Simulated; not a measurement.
**Run report: BH₃O, single-point calculation**

The run: single-point calculation of BH₃O. Method and program: B97M-V/pcseg-1, RKS.

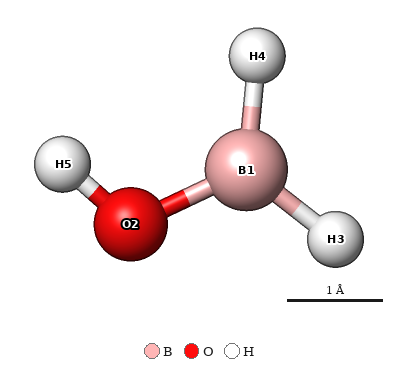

*The input geometry (ball-and-stick view, seen on its broad side; atoms are numbered from 1 in the order of the input).*

**Input file**
```yaml
crystal:
  periodic: [false, false, false]
  atoms:
    - {symbol: B, position_ang: [-0.236600, -0.338080, 0.082980]}
    - {symbol: O, position_ang: [0.403500, 0.816520, 0.354180]}
    - {symbol: H, position_ang: [-0.830300, -0.850780, 0.986080]}
    - {symbol: H, position_ang: [-0.200600, -0.814180, -1.019820]}
    - {symbol: H, position_ang: [0.864000, 1.186520, -0.403420]}
basis:
  gaussian:
    orbitals: pcseg-1.json
    ghost_atoms: [{symbol: Li, position_ang: [4.719180, -6.246830, 2.052430]}, {symbol: Li, position_ang: [2.056280, -6.384530, 1.866940]}]
hamiltonian: {xc: {name: B97M-V}}
```

Launched with:
```bash
dft run job.yaml --threads 1 --pin off --max-ram 2610MiB --events-out events.jsonl --progress --plain --runs-dir runs
```

**The program's output**
```
Functional definition: B97M-V
  name "B97M-V"
  parameter cx00 = 1.000
  parameter cx01 = 1.308
  parameter cx02 = 1.901
  parameter cx10 = 0.416
  parameter cx11 = 3.070
  parameter css00 = 1.000
  parameter css02 = -1.855
  parameter css10 = -5.668
  parameter css32 = -20.497
  parameter css42 = -20.364
  parameter cos00 = 1.000
  parameter cos01 = 1.573
  parameter cos03 = -6.298
  parameter cos10 = 2.535
  parameter cos32 = -6.427
  parameter b = 6.0
  parameter c = 0.01
  gx(w, u) = cx00 + cx01*u + cx02*u^2 + (cx10 + cx11*u)*w
  gss(w, u) = css00 + css02*u^2 + css10*w + (css32*w^3 + css42*w^4)*u^2
  gos(w, u) = cos00 + cos01*u + cos03*u^3 + cos10*w + cos32*w^3*u^2
  exchange = spin_sum(e_x_unif_s*gx(b97_w, b97_u_x))
  correlation = spin_sum(e_c_pw_mod_same_spin*gss(b97_w, b97_u_same))
      + integral(e_c_pw_mod_opposite_spin*gos(b97_w_opposite, b97_u_opposite)) + vv10(b, c)
668 factors; their error is unknown
mean field evaluation 1: about -2768.0385 eV, gradient 4.5e1 eV
mean field evaluation 2: about -2758.7417 eV, gradient 8.2e1 eV
mean field evaluation 4: about -2771.7729 eV, gradient 2.1e0 eV
mean field evaluation 8: about -2771.7706 eV, gradient 1.8e-2 eV
mean field -2771.77061717 eV, -101.8606914075 hartree, gradient 2.7e-5 eV, S^2 0.000000; 0 other end points of the search recorded, 0 dependent functions left out
reference -2771.77065957 eV, -101.8606929657 hartree; 8, 8 occupied and 53, 53 virtual orbitals, 668 factors
Total energy: -2771.77065957 eV, -101.8606929657 hartree
```

**Key numbers**

```csv
quantity,value
outcome,converged
total energy,−101.860693 hartree
basis functions,61
SCF solution under orbital rotations,stable
hardware,"1 thread of Intel Xeon @ 2.50GHz (Skylake/Cascade Lake), 189 GiB of memory available, shared host"
wall time,6.6 s
peak memory,0.18 GiB
```
